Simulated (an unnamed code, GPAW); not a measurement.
# S/W(110): simulated STM images

Wanted: filled- and empty-state images of S/W(110), with its work function.

Program: GPAW 26.7.0 and the unnamed code. Level of theory: GPAW, PAW setups; slab in vacuum, in the first sound run; inputs show where later runs differ. Results are calculated unless marked as measured.

## 1. Starting point

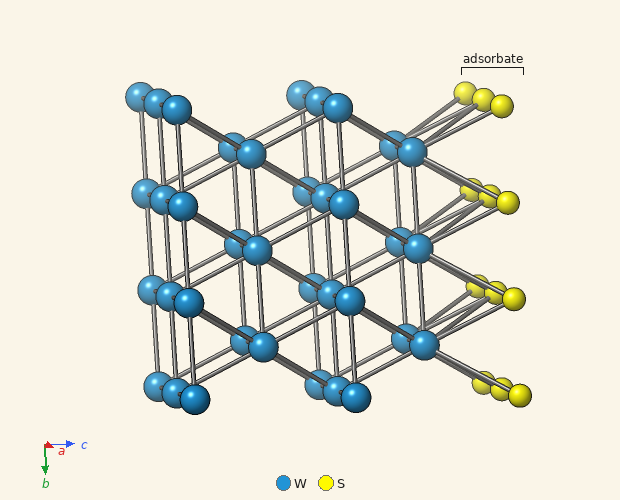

The cell as given, from the side, with the c axis across the page (tungsten blue, sulfur yellow). 2×3×1 cells are drawn. Some periodic images of atoms are drawn too.

The cell holds 5 atoms: 4 W and 1 S. Cell: a = 2.737 Å, b = 2.737 Å, c = 25.019 Å, α = 90.0°, β = 90.0°, γ = 70.5°. Vacuum lies along c.

## 2. Relaxation

The atoms are relaxed first, since the surface dipole, and with it the work function, follows the positions of the outer layers. The lowest 2 atoms are held at bulk positions and keep their forces.

run.py

```python
import json
import numpy as np
from ase import Atoms
from ase.constraints import FixAtoms
from ase.optimize import BFGS
from gpaw import GPAW, PW

slab = Atoms(
    ['W', 'W', 'W', 'W', 'S'],
    positions=[
        [0.00000, 0.00000, 8.00000],
        [2.23446, -0.00000, 10.23446],
        [0.00000, 0.00000, 12.46891],
        [2.23446, -0.00000, 14.70337],
        [0.00000, 0.00000, 17.01923]],
    cell=[[2.23446, -1.58, 0.0], [2.23446, 1.58, 0.0], [0.0, 0.0, 25.01923]],
    pbc=[True, True, False])

slab.calc = GPAW(mode=PW(400), xc='PBE', kpts={'size': (12, 12, 1), 'gamma': True},
                 occupations={'name': 'fermi-dirac', 'width': 0.1}, nbands='140%',
                 convergence={'density': 0.0001}, maxiter=200,
                 poissonsolver={'dipolelayer': 'xy'},
                 symmetry={'tolerance': 1e-3, 'extra_ids': [1, 1, 0, 0, 0]}, txt='slab.txt')
result = {}
slab.set_constraint(FixAtoms([0, 1]))
path = []
opt = BFGS(slab, maxstep=0.2)
opt.attach(lambda: path.append((slab.get_potential_energy(), slab.positions.tolist(), slab.get_forces().tolist())))
result['relaxed'] = bool(opt.run(fmax=0.05, steps=30))
result['path'] = path
energy = slab.get_potential_energy()
fermi = slab.calc.get_fermi_level()
v = slab.calc.get_electrostatic_potential().mean((0, 1)) - fermi
n = slab.calc.get_pseudo_density().mean((0, 1))
L = slab.cell[2, 2]
z = np.arange(len(v)) * L / len(v)
low, high = slab.positions[:, 2].min(), slab.positions[:, 2].max()
below, above = np.interp([low - 5.8, high + 5.8], z, v)
slopes = [np.interp(x, z, np.gradient(v, z)) for x in (low - 5.8, high + 5.8)]
eps = np.array([[slab.calc.get_eigenvalues(k, s) for k in range(len(slab.calc.get_ibz_k_points()))]
                for s in range(slab.calc.get_number_of_spins())]) - fermi
top, bottom = eps[eps < 0].max(), eps[eps > 0].min()
dipole = slab.get_dipole_moment()[2]
print(f'energy {energy:.4f} eV, Fermi level {fermi:.4f} eV, dipole {dipole:.5f} e A')
print(f'potential 5.8 A off the faces, from the Fermi level: lower {below:.4f} eV, upper {above:.4f} eV')
print(f'slope of the potential there: lower {slopes[0]:.5f}, upper {slopes[1]:.5f} eV/A')
print(f'nearest levels on the mesh: {top:.4f} and {bottom:.4f} eV')
print('magnetic moment', round(slab.get_magnetic_moment(), 3))
result.update(energy=energy, fermi=fermi, dipole=dipole, below=below, above=above, slopes=slopes, edges=[top, bottom],
              z=z.tolist(), v=v.tolist(), n=n.tolist(), positions=slab.positions.tolist(),
              forces=slab.get_forces(apply_constraint=False).tolist(), moments=slab.get_magnetic_moments().tolist())
json.dump(result, open('result.json', 'w'))
```

On the command line:

```sh
$ OMP_NUM_THREADS=1 OPENBLAS_NUM_THREADS=1 python run.py
```

The log of the run:

```text
Step          Energy          fmax
BFGS:    0      -47.808593        1.433477
BFGS:    1      -47.864109        1.461300
BFGS:    2      -48.270136        0.544598
BFGS:    3      -48.260473        0.962032
BFGS:    4      -48.279767        0.310269
BFGS:    5      -48.282148        0.286518
BFGS:    6      -48.293708        0.544702
BFGS:    7      -48.296867        0.389222
BFGS:    8      -48.302321        0.187018
BFGS:    9      -48.310301        0.149472
BFGS:   10      -48.314543        0.133130
BFGS:   11      -48.315777        0.040471
energy -48.2605 eV, Fermi level 3.6182 eV, dipole 0.02314 e A
potential 5.8 A off the faces, from the Fermi level: lower 4.8839 eV, upper 4.2908 eV
slope of the potential there: lower -0.00011, upper 0.00008 eV/A
nearest levels on the mesh: -0.0045 and 0.0141 eV
magnetic moment 0.0
```

Elapsed: 28 min, on 1 thread of Arm Neoverse V2, shared host; peak memory 0.29 GiB.

Step by step:

```
step  energy less that of the first step (eV)  largest force (eV/Å)
   1                                   0.0000                1.4335
   2                                  -0.0543                1.4613
   3                                  -0.4664                0.5446
   4                                  -0.4582                0.9620
   5                                  -0.4769                0.3103
   6                                  -0.4793                0.2865
   7                                  -0.4908                0.5447
   8                                  -0.4940                0.3892
   9                                  -0.4997                0.1870
  10                                  -0.5081                0.1495
  11                                  -0.5127                0.1331
  12                                  -0.5140                0.0405
```

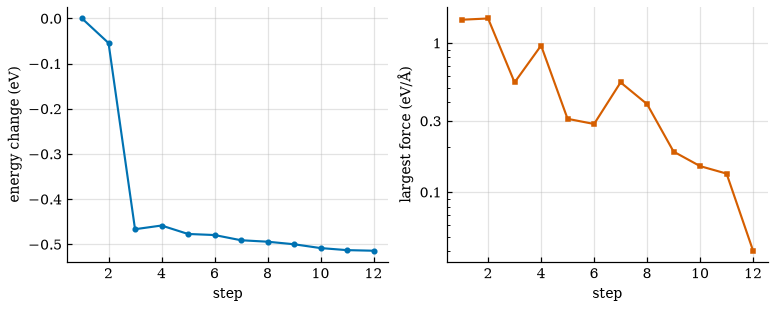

Energy and largest force along the relaxation.

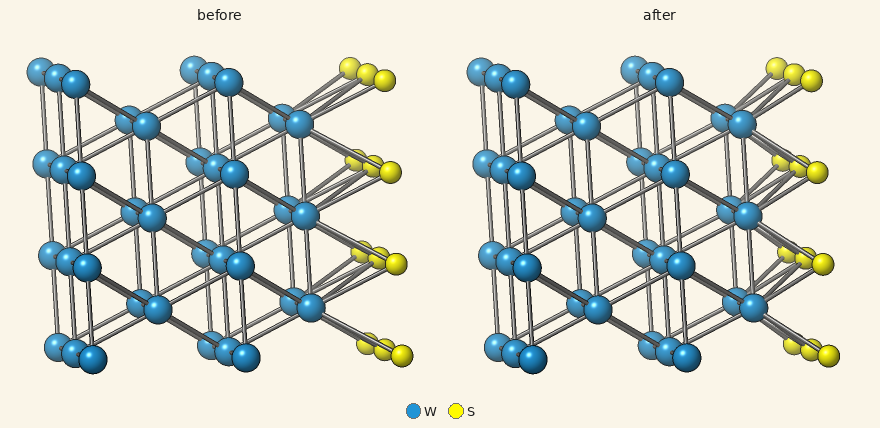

The structure before and after the relaxation, drawn at the same scale.

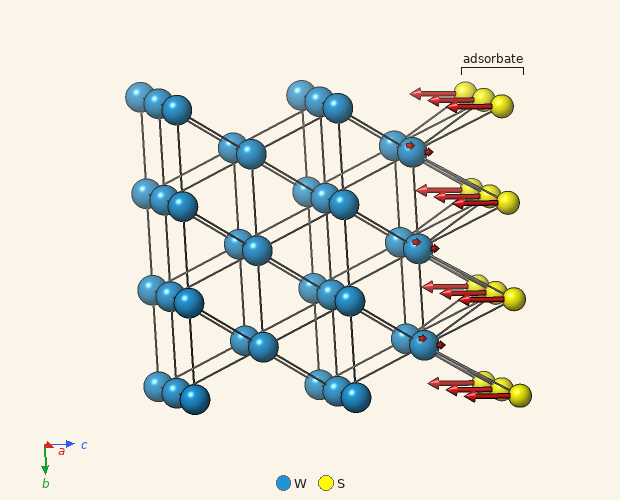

Displacements in the relaxation, exaggerated; the longest in the cell stands for 0.39 Å. 2×3×1 cells are drawn. Some periodic images of atoms are drawn too.

The atoms that moved most (Å):

```
atom     dx     dy      dz  length
  S5  0.000  0.000  -0.387   0.387
  W4  0.000  0.000   0.076   0.076
  W3  0.000  0.000   0.021   0.021
```

The relaxed structure:

```xyz
5
Lattice="2.2345 -1.5800 0.0000 2.2345 1.5800 0.0000 0.0000 0.0000 25.0192" Properties=species:S:1:pos:R:3
W     0.0000    0.0000    8.0000
W     2.2345    0.0000   10.2345
W     0.0000    0.0000   12.4894
W     2.2345    0.0000   14.7791
S     0.0000    0.0000   16.6326
```

Numbers from this step:

| Item | Value |
| --- | --- |
| dipole along the normal | 0.02314 e·Å |
| levels nearest the Fermi level on the mesh | -0.004525, 0.01406 eV from the Fermi level |
| upper work function | 4.291 eV |
| lower work function | 4.884 eV |

The electrostatic potential energy of an electron (without an applied field's), less the Fermi level, planar mean oscillates, so the rows of the table below give means over windows of 2.29 Å about each position, cut where the curve ends. Its maxima inside the range that stand out by 2 % of the span (Å: eV): 9.1: -2.76, 11.4: -2.70, 13.7: -2.51, 15.8: -5.46. Its minima: 8.0: -29.3, 10.2: -29.8, 12.5: -29.8, 14.8: -30.2, 16.7: -25.1.

The electrostatic potential energy of an electron (without an applied field's), less the Fermi level, planar mean by z; means over each step:

```
z (Å)  electrostatic potential energy of an electron (without an applied field's), less the Fermi level, planar mean (eV)
 1.15                                                                                                                4.86
 3.44                                                                                                                4.88
 5.72                                                                                                                4.01
 8.02                                                                                                               -13.9
10.30                                                                                                               -14.4
12.59                                                                                                               -14.4
14.88                                                                                                               -15.4
17.18                                                                                                               -7.70
19.46                                                                                                                4.25
21.75                                                                                                                4.29
24.04                                                                                                                4.31
```

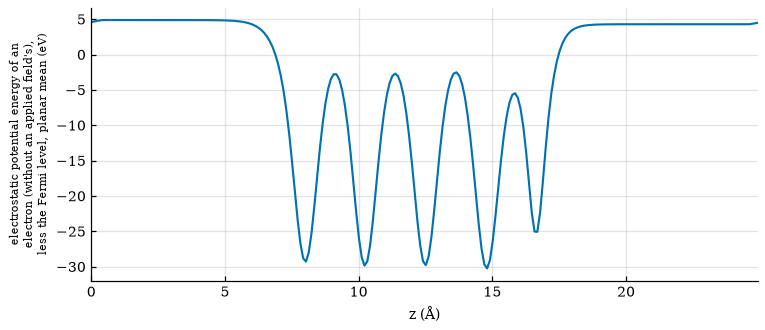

Electrostatic potential energy of an electron (without an applied field's), less the Fermi level, planar mean against z.

The pseudo valence density, planar mean oscillates, so the rows of the table below give means over windows of 2.29 Å about each position, cut where the curve ends. Its maxima inside the range that stand out by 2 % of the span (Å: e/Å³): 7.9: 1.82, 10.2: 1.85, 12.5: 1.85, 14.8: 1.87, 16.3: 0.569, 16.9: 0.507. Its minima: 9.2: 0.358, 11.3: 0.352, 13.6: 0.336, 15.6: 0.449, 16.7: 0.458.

Pseudo valence density, planar mean against z; means over each step:

```
z (Å)  pseudo valence density, planar mean (e/Å³)
 3.44                                      1.1e-4
 5.72                                      0.0275
 8.02                                       0.846
10.30                                       0.872
12.59                                       0.869
14.88                                       0.893
17.18                                       0.325
19.46                                     0.00234
21.75                                      2.1e-6
```

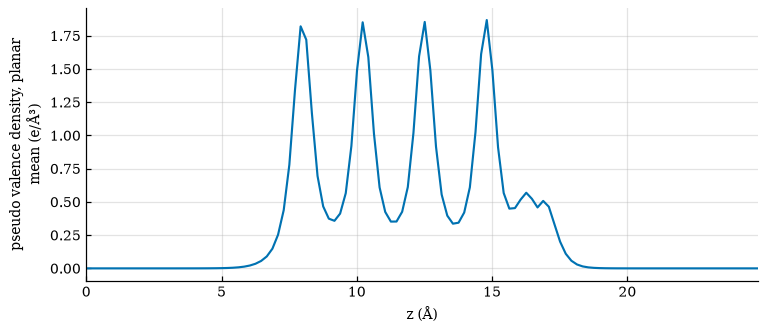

Pseudo valence density, planar mean, plotted against z.

The relaxation lowered the energy of the cell by 0.514 eV (energies extrapolated to zero smearing; the optimiser's log prints free energies). The largest force left on a free atom is 0.040 eV/Å.

## 3. The slab's potential

The work function is the vacuum plateau of the electrostatic potential less the Fermi level; a dipole layer lets the two faces have plateaus of their own.

run.py, as its differences from that of step 2:

```diff
@@ -3,4 +3,3 @@
 from ase import Atoms
-from ase.constraints import FixAtoms
-from ase.optimize import BFGS
+from ase.dft.stm import STM
 from gpaw import GPAW, PW
@@ -12,5 +11,5 @@
         [2.23446, -0.00000, 10.23446],
-        [0.00000, 0.00000, 12.46891],
-        [2.23446, -0.00000, 14.70337],
-        [0.00000, 0.00000, 17.01923]],
+        [0.00000, 0.00000, 12.48944],
+        [2.23446, -0.00000, 14.77908],
+        [-0.00000, -0.00000, 16.63255]],
     cell=[[2.23446, -1.58, 0.0], [2.23446, 1.58, 0.0], [0.0, 0.0, 25.01923]],
@@ -20,12 +19,6 @@
                  occupations={'name': 'fermi-dirac', 'width': 0.1}, nbands='140%',
-                 convergence={'density': 0.0001}, maxiter=200,
+                 convergence={'density': 1e-05}, maxiter=200,
                  poissonsolver={'dipolelayer': 'xy'},
-                 symmetry={'tolerance': 1e-3, 'extra_ids': [1, 1, 0, 0, 0]}, txt='slab.txt')
+                 symmetry={'tolerance': 1e-3}, txt='slab.txt')
 result = {}
-slab.set_constraint(FixAtoms([0, 1]))
-path = []
-opt = BFGS(slab, maxstep=0.2)
-opt.attach(lambda: path.append((slab.get_potential_energy(), slab.positions.tolist(), slab.get_forces().tolist())))
-result['relaxed'] = bool(opt.run(fmax=0.05, steps=30))
-result['path'] = path
 energy = slab.get_potential_energy()
@@ -51,2 +44,16 @@
               forces=slab.get_forces(apply_constraint=False).tolist(), moments=slab.get_magnetic_moments().tolist())
+
+# Images need the states of the whole zone, up to time reversal
+slab.calc = slab.calc.fixed_density(symmetry={'point_group': False}, txt='states.txt',
+                                    convergence={'bands': 'CBM+2.3'})
+stm = STM(slab)
+result['stm'] = []
+for bias in [-1.5, 2.0]:
+    height = high + 4.0
+    current = stm.get_averaged_current(bias, height)
+    x, y, h = stm.scan(bias, current)
+    i, f = divmod(height / L * stm.ldos.shape[2], 1)
+    I = abs((1 - f) * stm.ldos[:, :, int(i)] + f * stm.ldos[:, :, int(i) + 1])
+    print(f'bias {bias} V: mean current at 4.0 A {current:.4e}, corrugation {np.ptp(h):.4f} A')
+    result['stm'].append(dict(bias=bias, current=current, h=(h - high).tolist(), I=I.tolist()))
 json.dump(result, open('result.json', 'w'))
```

The log of the run:

```text
energy -48.2605 eV, Fermi level 3.6185 eV, dipole 0.02327 e A
potential 5.8 A off the faces, from the Fermi level: lower 4.8835 eV, upper 4.2901 eV
slope of the potential there: lower -0.00013, upper 0.00011 eV/A
nearest levels on the mesh: -0.0045 and 0.0141 eV
magnetic moment 0.0
bias -1.5 V: mean current at 4.0 A 1.8228e-06, corrugation 0.0377 A
bias 2.0 V: mean current at 4.0 A 2.2902e-05, corrugation 0.0072 A
```

Run time: 5.2 min. Hardware: 1 thread; peak memory 0.56 GiB.

This step gave:

```yaml
dipole_along_the_normal: 0.02327 e·Å
levels_nearest_the_fermi_level_on_the_mesh: -0.004536, 0.01411 eV from the Fermi level
upper_work_function: 4.290 eV
lower_work_function: 4.883 eV
corrugation_minus_1p5: 0.03765 Å
corrugation_2: 0.007208 Å
```

The electrostatic potential energy of an electron (without an applied field's), less the Fermi level, planar mean oscillates, so the rows of the table below give means over windows of 2.29 Å about each position, cut where the curve ends. Its maxima inside the range that stand out by 2 % of the span (Å: eV): 9.1: -2.76, 11.4: -2.70, 13.7: -2.51, 15.8: -5.46. Its minima: 8.0: -29.3, 10.2: -29.8, 12.5: -29.8, 14.8: -30.2, 16.7: -25.1.

Table of electrostatic potential energy of an electron (without an applied field's), less the Fermi level, planar mean by z; means over each step:

```
z (Å)  electrostatic potential energy of an electron (without an applied field's), less the Fermi level, planar mean (eV)
 1.15                                                                                                                4.86
 3.44                                                                                                                4.88
 5.72                                                                                                                4.01
 8.02                                                                                                               -13.9
10.30                                                                                                               -14.4
12.59                                                                                                               -14.4
14.88                                                                                                               -15.4
17.18                                                                                                               -7.70
19.46                                                                                                                4.25
21.75                                                                                                                4.29
24.04                                                                                                                4.30
```

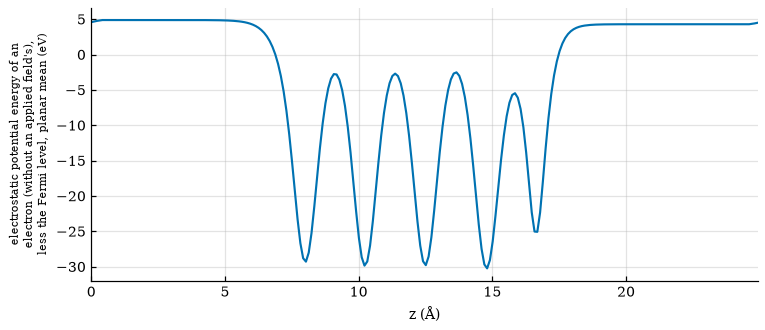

Electrostatic potential energy of an electron (without an applied field's), less the Fermi level, planar mean against z.

The pseudo valence density, planar mean oscillates, so the rows of the table below give means over windows of 2.29 Å about each position, cut where the curve ends. Its maxima inside the range that stand out by 2 % of the span (Å: e/Å³): 7.9: 1.82, 10.2: 1.85, 12.5: 1.85, 14.8: 1.87, 16.3: 0.569, 16.9: 0.507. Its minima: 9.2: 0.358, 11.3: 0.352, 13.6: 0.336, 15.6: 0.449, 16.7: 0.458.

Pseudo valence density, planar mean against z; means over each step:

(Unchanged from step 2.)

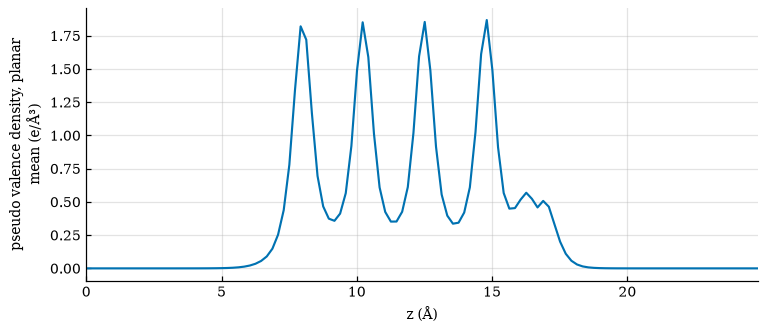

Pseudo valence density, planar mean against z.

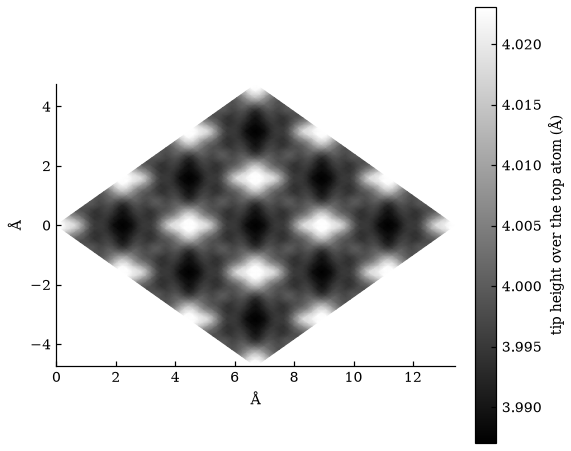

Tip height over the top atom over a1 and a2. Sample bias -1.5 V, constant current at the mean current 4.0 Å over the top atom. The cell is repeated, with its origin at the lower left corner.

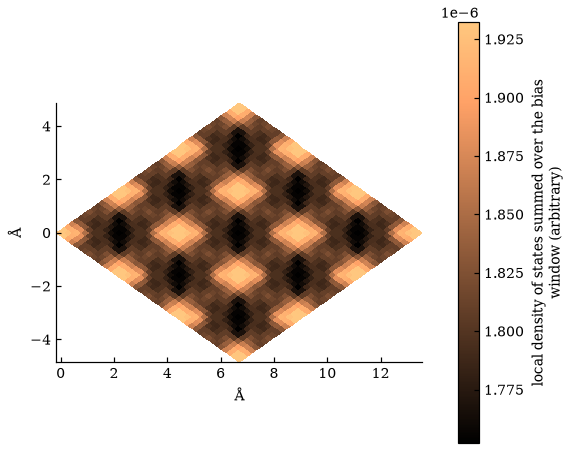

Local density of states summed over the bias window over a1 and a2. Sample bias -1.5 V, constant height 4.0 Å over the top atom. The cell is repeated, with its origin at the lower left corner.

The tip height over the top atom is 4.00 Å all over the map of a1 and a2.

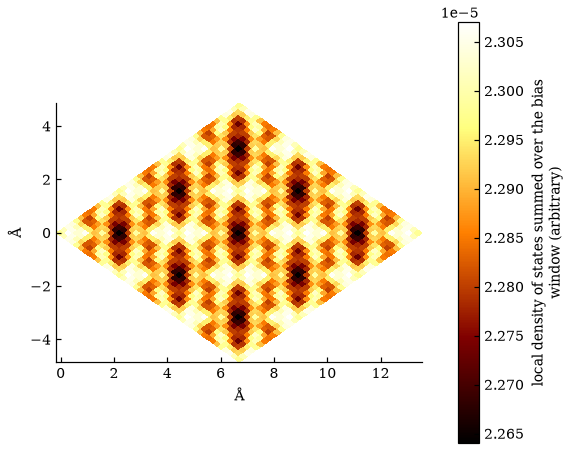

Local density of states summed over the bias window over a1 and a2. Sample bias 2 V, constant height 4.0 Å over the top atom. The cell is repeated, with its origin at the lower left corner.

Force by atom:

```
atom  x (eV/Å)  y (eV/Å)  z (eV/Å)   size
  W1     0.000     0.000     0.465  0.465
  W2     0.000     0.000    -0.484  0.484
  W3     0.000     0.000     0.039  0.039
  W4     0.000     0.000    -0.010  0.010
  S5     0.000     0.000    -0.010  0.010
```

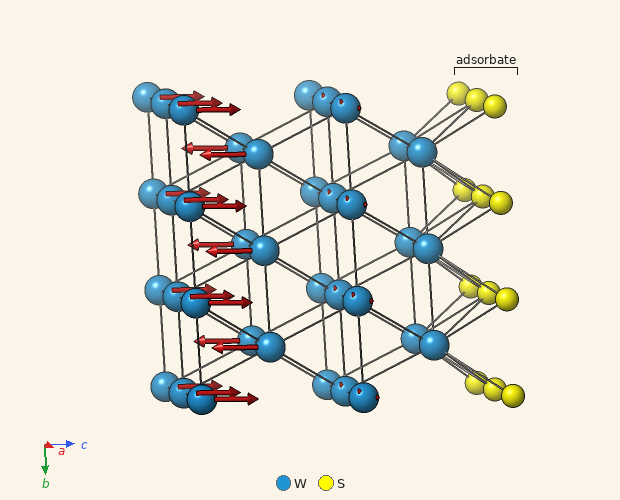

Force as arrows, the longest 0.484 eV/Å. 2×3×1 cells are drawn. Some periodic images of atoms are drawn too.

The potential is flat to 1.3e-4 eV/Å where it is read, so the vacuum is wide enough.

(Part 1 of 3 ends here.)

[Logs are printed without paths, hosts, clocks, repeated set-up lines and the standing remarks that a program may print on its own settings, such as how far it seeks lower states.]

[Hosts, paths, dates, database ids (printed as entryN), source tags and the programs' standing remarks are cut or masked in the printed files.]
